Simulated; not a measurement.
# 1T-BiTeBr bilayer from above and from the side

1T-BiTeBr bilayer; a = 4.300 Å in the plane. Cell and atoms were relaxed with r²SCAN with D4 dispersion.

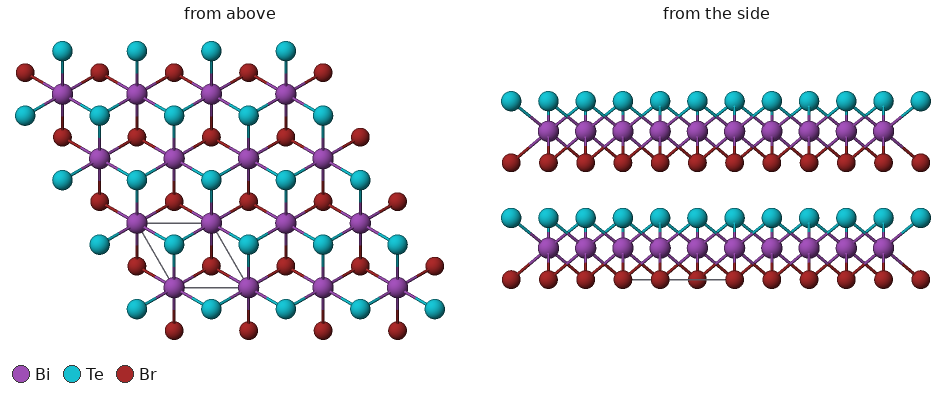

Two layers lie on one another. The gap between them, from the highest nuclei of one to the lowest of the next, measures 3.18 Å, and no bonds cross it. The closest atoms on its two sides are 4.04 Å apart. Each Bi has three Te and three Br neighbours, 3.03–3.08 Å away, at the corners of an octahedron. Seen from above, the upper and lower neighbours of Bi show at different places, turned by about 60°, which tells the octahedron from a prism.

Measured cost: 3.9 min on 4 threads of Intel Xeon Platinum 8488C (Sapphire Rapids), shared host (cell relaxation, r2SCAN-D4, BiTeBr, 6 atoms, k-mesh 12×12×1, cutoff 500 eV).
